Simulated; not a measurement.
**WH₃O₃F₃: molecular dynamics (part 1 of 4)**

System: WH₃O₃F₃.
Method: RKS PBE/def2-SVP.

It belongs to a series of runs on one base structure; here: dynamics from the start.

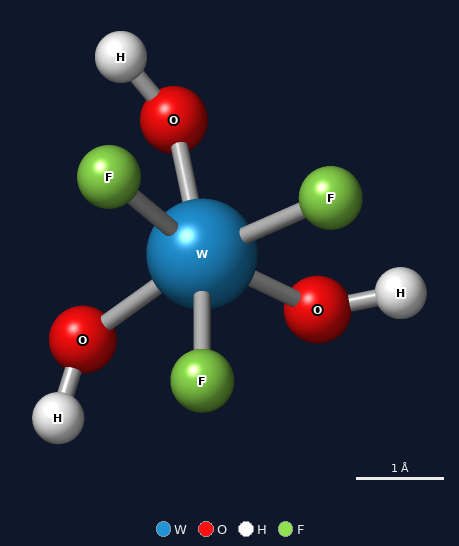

Fig. 1: The structure as given in the input (ball-and-stick view, seen on its broad side). Sticks mark near contacts. Bond lengths as drawn: F–W 1.90 Å, H–O 0.98 Å and O–W 1.89 Å.

### The input
```yaml
crystal:
  periodic: [false, false, false]
  atoms:
    - { symbol: W, position_ang: [0.068568, -0.253555, 0.180722] }
    - { symbol: O, position_ang: [-0.158494, -0.07181, 2.049076] }
    - { symbol: H, position_ang: [-0.293016, 0.770562, 2.523124] }
    - { symbol: O, position_ang: [1.950662, -0.113337, 0.296907] }
    - { symbol: H, position_ang: [2.563693, -0.092145, -0.462145] }
    - { symbol: F, position_ang: [-0.341019, 1.601613, 0.151819] }
    - { symbol: F, position_ang: [-1.753795, -0.509531, -0.292212] }
    - { symbol: O, position_ang: [0.104502, -2.141894, 0.269741] }
    - { symbol: H, position_ang: [-0.671977, -2.727417, 0.188255] }
    - { symbol: F, position_ang: [0.370075, -0.062886, -1.685586] }
basis:
  gaussian: { orbitals: def2-SVP }
hamiltonian:
  xc: pbe
md:
  timestep: 0.5
  n_steps: 100
  ensemble: nve
  temperature: 3000.0
  initial_velocities: maxwell_boltzmann
  seed: 636806
```

Hardware: 2 threads of Arm Neoverse V1, 24 GiB of memory available, shared host.

Command:
```bash
dft run input.yaml --threads 2 --pin off --max-ram 3072MiB --backend cpu --events-out ev --progress --plain --runs-dir out
```

### The program's output
```
Engine: dft, aarch64-unknown-linux-gnu
Functional definition: PBE
  parameter kappa = 0.804
  parameter beta = 0.06672455060314922
  exchange = pbe_x(kappa = kappa, mu = beta*pi^2/3)
  correlation = pbe_c(beta = beta)
1354 factors; their error is unknown
mean field evaluation 1: about -16126.7744 eV, gradient 1.1e2 eV
mean field evaluation 2: about -15829.0127 eV, gradient 3.5e2 eV
mean field evaluation 4: about -16145.6867 eV, gradient 4.9e1 eV
mean field evaluation 8: about -16149.8694 eV, gradient 2.0e-1 eV
mean field evaluation 16: about -16149.8039 eV, gradient 8.9e-4 eV
mean field -16149.80393534 eV, -593.4943478933 hartree, gradient 4.2e-5 eV, S^2 0.000000; 0 other end points of the search recorded, 0 dependent functions left out
the calculation of the forces begins
reference -16149.80400823 eV, -593.4943505721 hartree; 34, 34 occupied and 97, 97 virtual orbitals, 1354 factors
md step     0: t =     0.00 fs  T =  3000.0 K  F+E_penalty+E_count = -16149.80393534 eV  E_kin = 3.102240 eV  conserved = -16146.70169536 eV  (31 SCF iters)
these checks for a lower state are left out or cut short: starts, cluster_reference, orbital_swaps, neighbouring_geometries, increment
1354 factors; their error is unknown
mean field -16149.73818663 eV, -593.4919316728 hartree, gradient 2.0e-5 eV, S^2 0.000000; 0 other end points of the search recorded, 0 dependent functions left out
the calculation of the forces begins
reference -16149.73825949 eV, -593.4919343504 hartree; 34, 34 occupied and 97, 97 virtual orbitals, 1354 factors
md step     1: t =     0.50 fs  T =  2938.1 K  F+E_penalty+E_count = -16149.73818663 eV  E_kin = 3.038203 eV  conserved = -16146.69998368 eV  (31 SCF iters)
[... from here on the SCF iterations and repeated set-up lines of each step are left out, up to the last step ...]
md step     2: t =     1.00 fs  T =  2783.0 K  F+E_penalty+E_count = -16149.57184959 eV  E_kin = 2.877815 eV  conserved = -16146.69403494 eV  (31 SCF iters)
md step     3: t =     1.50 fs  T =  2616.6 K  F+E_penalty+E_count = -16149.39355303 eV  E_kin = 2.705748 eV  conserved = -16146.68780462 eV  (31 SCF iters)
md step     4: t =     2.00 fs  T =  2519.6 K  F+E_penalty+E_count = -16149.29263436 eV  E_kin = 2.605520 eV  conserved = -16146.68711471 eV  (31 SCF iters)
md step     5: t =     2.50 fs  T =  2503.8 K  F+E_penalty+E_count = -16149.28082922 eV  E_kin = 2.589135 eV  conserved = -16146.69169399 eV  (31 SCF iters)
md step     6: t =     3.00 fs  T =  2513.7 K  F+E_penalty+E_count = -16149.29521330 eV  E_kin = 2.599359 eV  conserved = -16146.69585451 eV  (32 SCF iters)
md step     7: t =     3.50 fs  T =  2492.2 K  F+E_penalty+E_count = -16149.27383507 eV  E_kin = 2.577132 eV  conserved = -16146.69670279 eV  (32 SCF iters)
md step     8: t =     4.00 fs  T =  2421.7 K  F+E_penalty+E_count = -16149.19965585 eV  E_kin = 2.504192 eV  conserved = -16146.69546369 eV  (31 SCF iters)
md step     9: t =     4.50 fs  T =  2314.6 K  F+E_penalty+E_count = -16149.08753179 eV  E_kin = 2.393461 eV  conserved = -16146.69407029 eV  (32 SCF iters)
md step    10: t =     5.00 fs  T =  2189.0 K  F+E_penalty+E_count = -16148.95702124 eV  E_kin = 2.263582 eV  conserved = -16146.69343941 eV  (32 SCF iters)
md step    11: t =     5.50 fs  T =  2054.6 K  F+E_penalty+E_count = -16148.81812028 eV  E_kin = 2.124662 eV  conserved = -16146.69345867 eV  (32 SCF iters)
md step    12: t =     6.00 fs  T =  1913.8 K  F+E_penalty+E_count = -16148.67237574 eV  E_kin = 1.979056 eV  conserved = -16146.69332024 eV  (32 SCF iters)
md step    13: t =     6.50 fs  T =  1772.0 K  F+E_penalty+E_count = -16148.52449191 eV  E_kin = 1.832432 eV  conserved = -16146.69206038 eV  (33 SCF iters)
md step    14: t =     7.00 fs  T =  1649.5 K  F+E_penalty+E_count = -16148.39536791 eV  E_kin = 1.705664 eV  conserved = -16146.68970355 eV  (32 SCF iters)
md step    15: t =     7.50 fs  T =  1577.9 K  F+E_penalty+E_count = -16148.31987187 eV  E_kin = 1.631673 eV  conserved = -16146.68819878 eV  (31 SCF iters)
md step    16: t =     8.00 fs  T =  1574.7 K  F+E_penalty+E_count = -16148.31832936 eV  E_kin = 1.628402 eV  conserved = -16146.68992699 eV  (30 SCF iters)
md step    17: t =     8.50 fs  T =  1614.3 K  F+E_penalty+E_count = -16148.36402568 eV  E_kin = 1.669365 eV  conserved = -16146.69466072 eV  (32 SCF iters)
md step    18: t =     9.00 fs  T =  1632.2 K  F+E_penalty+E_count = -16148.38726972 eV  E_kin = 1.687820 eV  conserved = -16146.69944990 eV  (32 SCF iters)
md step    19: t =     9.50 fs  T =  1564.5 K  F+E_penalty+E_count = -16148.31879063 eV  E_kin = 1.617867 eV  conserved = -16146.70092335 eV  (34 SCF iters)
md step    20: t =    10.00 fs  T =  1396.5 K  F+E_penalty+E_count = -16148.14101952 eV  E_kin = 1.444100 eV  conserved = -16146.69691926 eV  (32 SCF iters)
md step    21: t =    10.50 fs  T =  1188.1 K  F+E_penalty+E_count = -16147.91775098 eV  E_kin = 1.228546 eV  conserved = -16146.68920451 eV  (32 SCF iters)
md step    22: t =    11.00 fs  T =  1041.9 K  F+E_penalty+E_count = -16147.76232462 eV  E_kin = 1.077434 eV  conserved = -16146.68489040 eV  (32 SCF iters)
md step    23: t =    11.50 fs  T =  1014.1 K  F+E_penalty+E_count = -16147.73688827 eV  E_kin = 1.048708 eV  conserved = -16146.68818032 eV  (32 SCF iters)
md step    24: t =    12.00 fs  T =  1065.6 K  F+E_penalty+E_count = -16147.79586991 eV  E_kin = 1.101964 eV  conserved = -16146.69390554 eV  (33 SCF iters)
md step    25: t =    12.50 fs  T =  1119.1 K  F+E_penalty+E_count = -16147.85347395 eV  E_kin = 1.157209 eV  conserved = -16146.69626541 eV  (32 SCF iters)
md step    26: t =    13.00 fs  T =  1133.0 K  F+E_penalty+E_count = -16147.86686846 eV  E_kin = 1.171657 eV  conserved = -16146.69521118 eV  (32 SCF iters)
md step    27: t =    13.50 fs  T =  1113.1 K  F+E_penalty+E_count = -16147.84417767 eV  E_kin = 1.151011 eV  conserved = -16146.69316621 eV  (30 SCF iters)
md step    28: t =    14.00 fs  T =  1083.5 K  F+E_penalty+E_count = -16147.81219256 eV  E_kin = 1.120437 eV  conserved = -16146.69175511 eV  (31 SCF iters)
md step    29: t =    14.50 fs  T =  1063.7 K  F+E_penalty+E_count = -16147.79133208 eV  E_kin = 1.099929 eV  conserved = -16146.69140313 eV  (32 SCF iters)
md step    30: t =    15.00 fs  T =  1060.0 K  F+E_penalty+E_count = -16147.78789429 eV  E_kin = 1.096120 eV  conserved = -16146.69177465 eV  (33 SCF iters)
md step    31: t =    15.50 fs  T =  1070.0 K  F+E_penalty+E_count = -16147.79850099 eV  E_kin = 1.106438 eV  conserved = -16146.69206282 eV  (33 SCF iters)
md step    32: t =    16.00 fs  T =  1093.2 K  F+E_penalty+E_count = -16147.82179807 eV  E_kin = 1.130406 eV  conserved = -16146.69139243 eV  (33 SCF iters)
md step    33: t =    16.50 fs  T =  1141.4 K  F+E_penalty+E_count = -16147.87015028 eV  E_kin = 1.180311 eV  conserved = -16146.68983933 eV  (33 SCF iters)
md step    34: t =    17.00 fs  T =  1235.1 K  F+E_penalty+E_count = -16147.96648628 eV  E_kin = 1.277180 eV  conserved = -16146.68930597 eV  (32 SCF iters)
md step    35: t =    17.50 fs  T =  1377.6 K  F+E_penalty+E_count = -16148.11655004 eV  E_kin = 1.424551 eV  conserved = -16146.69199868 eV  (33 SCF iters)
md step    36: t =    18.00 fs  T =  1530.4 K  F+E_penalty+E_count = -16148.27981022 eV  E_kin = 1.582567 eV  conserved = -16146.69724346 eV  (34 SCF iters)
md step    37: t =    18.50 fs  T =  1624.7 K  F+E_penalty+E_count = -16148.38133280 eV  E_kin = 1.680071 eV  conserved = -16146.70126226 eV  (33 SCF iters)
md step    38: t =    19.00 fs  T =  1611.9 K  F+E_penalty+E_count = -16148.36709395 eV  E_kin = 1.666864 eV  conserved = -16146.70023020 eV  (33 SCF iters)
md step    39: t =    19.50 fs  T =  1513.1 K  F+E_penalty+E_count = -16148.25852130 eV  E_kin = 1.564631 eV  conserved = -16146.69389023 eV  (31 SCF iters)
md step    40: t =    20.00 fs  T =  1415.2 K  F+E_penalty+E_count = -16148.15134068 eV  E_kin = 1.463448 eV  conserved = -16146.68789240 eV  (31 SCF iters)
md step    41: t =    20.50 fs  T =  1396.5 K  F+E_penalty+E_count = -16148.13261062 eV  E_kin = 1.444126 eV  conserved = -16146.68848509 eV  (36 SCF iters)
md step    42: t =    21.00 fs  T =  1452.4 K  F+E_penalty+E_count = -16148.19551184 eV  E_kin = 1.501949 eV  conserved = -16146.69356276 eV  (32 SCF iters)
md step    43: t =    21.50 fs  T =  1517.4 K  F+E_penalty+E_count = -16148.26592759 eV  E_kin = 1.569100 eV  conserved = -16146.69682786 eV  (34 SCF iters)
md step    44: t =    22.00 fs  T =  1540.6 K  F+E_penalty+E_count = -16148.28956507 eV  E_kin = 1.593121 eV  conserved = -16146.69644397 eV  (33 SCF iters)
md step    45: t =    22.50 fs  T =  1518.3 K  F+E_penalty+E_count = -16148.26430862 eV  E_kin = 1.569993 eV  conserved = -16146.69431597 eV  (34 SCF iters)
md step    46: t =    23.00 fs  T =  1474.4 K  F+E_penalty+E_count = -16148.21706083 eV  E_kin = 1.524684 eV  conserved = -16146.69237717 eV  (33 SCF iters)
md step    47: t =    23.50 fs  T =  1434.7 K  F+E_penalty+E_count = -16148.17502728 eV  E_kin = 1.483565 eV  conserved = -16146.69146216 eV  (34 SCF iters)
md step    48: t =    24.00 fs  T =  1411.9 K  F+E_penalty+E_count = -16148.15161681 eV  E_kin = 1.459986 eV  conserved = -16146.69163072 eV  (34 SCF iters)
md step    49: t =    24.50 fs  T =  1404.2 K  F+E_penalty+E_count = -16148.14453848 eV  E_kin = 1.452069 eV  conserved = -16146.69246932 eV  (34 SCF iters)
md step    50: t =    25.00 fs  T =  1401.0 K  F+E_penalty+E_count = -16148.14189273 eV  E_kin = 1.448761 eV  conserved = -16146.69313130 eV  (32 SCF iters)
md step    51: t =    25.50 fs  T =  1394.7 K  F+E_penalty+E_count = -16148.13479282 eV  E_kin = 1.442188 eV  conserved = -16146.69260432 eV  (33 SCF iters)
md step    52: t =    26.00 fs  T =  1393.1 K  F+E_penalty+E_count = -16148.13137584 eV  E_kin = 1.440583 eV  conserved = -16146.69079315 eV  (33 SCF iters)
md step    53: t =    26.50 fs  T =  1418.4 K  F+E_penalty+E_count = -16148.15641432 eV  E_kin = 1.466733 eV  conserved = -16146.68968141 eV  (33 SCF iters)
md step    54: t =    27.00 fs  T =  1480.7 K  F+E_penalty+E_count = -16148.22295395 eV  E_kin = 1.531138 eV  conserved = -16146.69181633 eV  (33 SCF iters)
md step    55: t =    27.50 fs  T =  1549.7 K  F+E_penalty+E_count = -16148.29911259 eV  E_kin = 1.602548 eV  conserved = -16146.69656417 eV  (33 SCF iters)
md step    56: t =    28.00 fs  T =  1565.8 K  F+E_penalty+E_count = -16148.31893930 eV  E_kin = 1.619112 eV  conserved = -16146.69982735 eV  (33 SCF iters)
md step    57: t =    28.50 fs  T =  1491.5 K  F+E_penalty+E_count = -16148.24030721 eV  E_kin = 1.542318 eV  conserved = -16146.69798873 eV  (34 SCF iters)
md step    58: t =    29.00 fs  T =  1356.8 K  F+E_penalty+E_count = -16148.09487295 eV  E_kin = 1.403011 eV  conserved = -16146.69186166 eV  (34 SCF iters)
md step    59: t =    29.50 fs  T =  1243.2 K  F+E_penalty+E_count = -16147.97292691 eV  E_kin = 1.285570 eV  conserved = -16146.68735719 eV  (34 SCF iters)
md step    60: t =    30.00 fs  T =  1209.7 K  F+E_penalty+E_count = -16147.93982015 eV  E_kin = 1.250913 eV  conserved = -16146.68890709 eV  (34 SCF iters)
md step    61: t =    30.50 fs  T =  1240.2 K  F+E_penalty+E_count = -16147.97587961 eV  E_kin = 1.282488 eV  conserved = -16146.69339166 eV  (35 SCF iters)
md step    62: t =    31.00 fs  T =  1277.2 K  F+E_penalty+E_count = -16148.01650524 eV  E_kin = 1.320764 eV  conserved = -16146.69574140 eV  (34 SCF iters)
md step    63: t =    31.50 fs  T =  1284.1 K  F+E_penalty+E_count = -16148.02292686 eV  E_kin = 1.327818 eV  conserved = -16146.69510845 eV  (37 SCF iters)
md step    64: t =    32.00 fs  T =  1262.9 K  F+E_penalty+E_count = -16147.99923580 eV  E_kin = 1.305923 eV  conserved = -16146.69331286 eV  (35 SCF iters)
md step    65: t =    32.50 fs  T =  1234.9 K  F+E_penalty+E_count = -16147.96896064 eV  E_kin = 1.277018 eV  conserved = -16146.69194277 eV  (35 SCF iters)
md step    66: t =    33.00 fs  T =  1218.2 K  F+E_penalty+E_count = -16147.95132879 eV  E_kin = 1.259706 eV  conserved = -16146.69162239 eV  (34 SCF iters)
md step    67: t =    33.50 fs  T =  1217.2 K  F+E_penalty+E_count = -16147.95092526 eV  E_kin = 1.258687 eV  conserved = -16146.69223801 eV  (35 SCF iters)
md step    68: t =    34.00 fs  T =  1224.2 K  F+E_penalty+E_count = -16147.95903740 eV  E_kin = 1.265959 eV  conserved = -16146.69307888 eV  (34 SCF iters)
md step    69: t =    34.50 fs  T =  1229.5 K  F+E_penalty+E_count = -16147.96441844 eV  E_kin = 1.271451 eV  conserved = -16146.69296733 eV  (34 SCF iters)
md step    70: t =    35.00 fs  T =  1237.0 K  F+E_penalty+E_count = -16147.97027761 eV  E_kin = 1.279186 eV  conserved = -16146.69109121 eV  (34 SCF iters)
md step    71: t =    35.50 fs  T =  1272.2 K  F+E_penalty+E_count = -16148.00419291 eV  E_kin = 1.315544 eV  conserved = -16146.68864879 eV  (34 SCF iters)
md step    72: t =    36.00 fs  T =  1364.0 K  F+E_penalty+E_count = -16148.09930559 eV  E_kin = 1.410532 eV  conserved = -16146.68877336 eV  (34 SCF iters)
md step    73: t =    36.50 fs  T =  1507.2 K  F+E_penalty+E_count = -16148.25135657 eV  E_kin = 1.558525 eV  conserved = -16146.69283146 eV  (34 SCF iters)
md step    74: t =    37.00 fs  T =  1647.0 K  F+E_penalty+E_count = -16148.40130146 eV  E_kin = 1.703131 eV  conserved = -16146.69817083 eV  (34 SCF iters)
md step    75: t =    37.50 fs  T =  1713.2 K  F+E_penalty+E_count = -16148.47255863 eV  E_kin = 1.771607 eV  conserved = -16146.70095185 eV  (34 SCF iters)
md step    76: t =    38.00 fs  T =  1671.1 K  F+E_penalty+E_count = -16148.42698392 eV  E_kin = 1.728027 eV  conserved = -16146.69895736 eV  (34 SCF iters)
md step    77: t =    38.50 fs  T =  1551.9 K  F+E_penalty+E_count = -16148.29766111 eV  E_kin = 1.604830 eV  conserved = -16146.69283133 eV  (34 SCF iters)
md step    78: t =    39.00 fs  T =  1439.7 K  F+E_penalty+E_count = -16148.17605778 eV  E_kin = 1.488769 eV  conserved = -16146.68728886 eV  (33 SCF iters)
md step    79: t =    39.50 fs  T =  1407.5 K  F+E_penalty+E_count = -16148.14283715 eV  E_kin = 1.455420 eV  conserved = -16146.68741683 eV  (33 SCF iters)
md step    80: t =    40.00 fs  T =  1457.2 K  F+E_penalty+E_count = -16148.19864413 eV  E_kin = 1.506838 eV  conserved = -16146.69180617 eV  (32 SCF iters)
md step    81: t =    40.50 fs  T =  1534.2 K  F+E_penalty+E_count = -16148.28166570 eV  E_kin = 1.586465 eV  conserved = -16146.69520034 eV  (33 SCF iters)
md step    82: t =    41.00 fs  T =  1589.3 K  F+E_penalty+E_count = -16148.33910101 eV  E_kin = 1.643479 eV  conserved = -16146.69562155 eV  (33 SCF iters)
md step    83: t =    41.50 fs  T =  1609.9 K  F+E_penalty+E_count = -16148.35920707 eV  E_kin = 1.664714 eV  conserved = -16146.69449305 eV  (33 SCF iters)
md step    84: t =    42.00 fs  T =  1606.4 K  F+E_penalty+E_count = -16148.35469730 eV  E_kin = 1.661142 eV  conserved = -16146.69355498 eV  (34 SCF iters)
md step    85: t =    42.50 fs  T =  1590.1 K  F+E_penalty+E_count = -16148.33787060 eV  E_kin = 1.644335 eV  conserved = -16146.69353561 eV  (37 SCF iters)
md step    86: t =    43.00 fs  T =  1561.9 K  F+E_penalty+E_count = -16148.30926080 eV  E_kin = 1.615125 eV  conserved = -16146.69413584 eV  (34 SCF iters)
md step    87: t =    43.50 fs  T =  1516.1 K  F+E_penalty+E_count = -16148.26197580 eV  E_kin = 1.567754 eV  conserved = -16146.69422158 eV  (34 SCF iters)
md step    88: t =    44.00 fs  T =  1456.2 K  F+E_penalty+E_count = -16148.19829882 eV  E_kin = 1.505806 eV  conserved = -16146.69249238 eV  (33 SCF iters)
md step    89: t =    44.50 fs  T =  1409.7 K  F+E_penalty+E_count = -16148.14694900 eV  E_kin = 1.457701 eV  conserved = -16146.68924777 eV  (32 SCF iters)
md step    90: t =    45.00 fs  T =  1419.9 K  F+E_penalty+E_count = -16148.15582788 eV  E_kin = 1.468309 eV  conserved = -16146.68751882 eV  (32 SCF iters)
md step    91: t =    45.50 fs  T =  1506.9 K  F+E_penalty+E_count = -16148.24835410 eV  E_kin = 1.558281 eV  conserved = -16146.69007272 eV  (32 SCF iters)
md step    92: t =    46.00 fs  T =  1634.9 K  F+E_penalty+E_count = -16148.38607526 eV  E_kin = 1.690613 eV  conserved = -16146.69546243 eV  (32 SCF iters)
md step    93: t =    46.50 fs  T =  1729.9 K  F+E_penalty+E_count = -16148.48878226 eV  E_kin = 1.788869 eV  conserved = -16146.69991366 eV  (31 SCF iters)
md step    94: t =    47.00 fs  T =  1729.4 K  F+E_penalty+E_count = -16148.48924632 eV  E_kin = 1.788307 eV  conserved = -16146.70093924 eV  (31 SCF iters)
md step    95: t =    47.50 fs  T =  1620.3 K  F+E_penalty+E_count = -16148.37311481 eV  E_kin = 1.675526 eV  conserved = -16146.69758864 eV  (31 SCF iters)
md step    96: t =    48.00 fs  T =  1452.5 K  F+E_penalty+E_count = -16148.19300166 eV  E_kin = 1.501977 eV  conserved = -16146.69102436 eV  (31 SCF iters)
md step    97: t =    48.50 fs  T =  1315.5 K  F+E_penalty+E_count = -16148.04642889 eV  E_kin = 1.360297 eV  conserved = -16146.68613154 eV  (31 SCF iters)
md step    98: t =    49.00 fs  T =  1273.6 K  F+E_penalty+E_count = -16148.00433775 eV  E_kin = 1.316999 eV  conserved = -16146.68733882 eV  (31 SCF iters)
md step    99: t =    49.50 fs  T =  1314.3 K  F+E_penalty+E_count = -16148.05132313 eV  E_kin = 1.359072 eV  conserved = -16146.69225163 eV  (31 SCF iters)
these checks for a lower state are left out or cut short: starts, cluster_reference, orbital_swaps, neighbouring_geometries, increment
1354 factors; their error is unknown
mean field -16148.11667291 eV, -593.4323421429 hartree, gradient 1.3e-5 eV, S^2 0.000000; 0 other end points of the search recorded, 0 dependent functions left out
the calculation of the forces begins
reference -16148.11674463 eV, -593.4323447787 hartree; 34, 34 occupied and 97, 97 virtual orbitals, 1354 factors
1354 factors; their error is unknown
mean field evaluation 832: about -16148.1604 eV, gradient 3.8e0 eV
mean field -16148.11667291 eV, -593.4323421429 hartree, gradient 1.3e-5 eV, S^2 0.000000; 1 other end points of the search recorded, 0 dependent functions left out
the calculation of the forces begins
reference -16148.11674463 eV, -593.4323447787 hartree; 34, 34 occupied and 97, 97 virtual orbitals, 1354 factors
md step   100: t =    50.00 fs  T =  1374.2 K  F+E_penalty+E_count = -16148.11667291 eV  E_kin = 1.421032 eV  conserved = -16146.69564123 eV  (32 SCF iters)
```

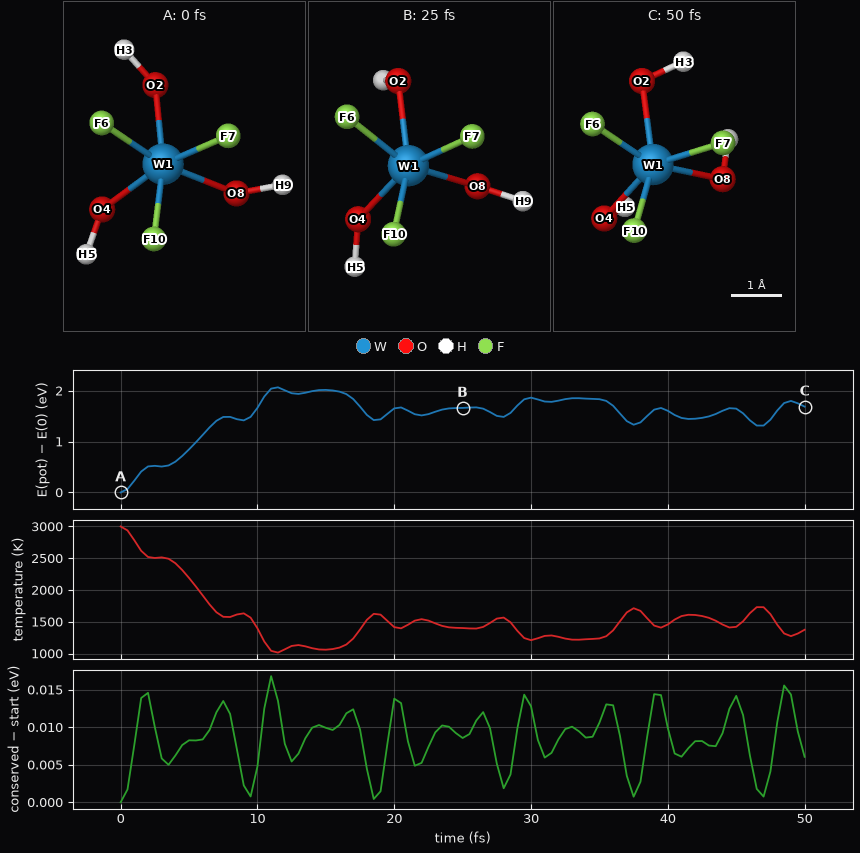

Fig. 2: Frames of the molecular dynamics (ball-and-stick, seen on its broad side) above the curves, on which the letters mark them. The trajectory kept here has 101 frames over 50 fs. The temperature starts at 3000 K, ranges from 1014 to 3000 K and averages 1435 K over the second half. The potential energy ends 1.687 eV above its first value. The conserved quantity stays within 0.017 eV. After an unweighted best fit of the last frame on the first, the root-mean-square displacement is 0.82 Å, and H9 has moved furthest (1.50 Å).

The PBE/def2-SVP dynamics run behind this (10 atoms in its input) took 5.9 min on 2 threads of Arm Neoverse V1. The machine was shared with other jobs. The program was a development build.
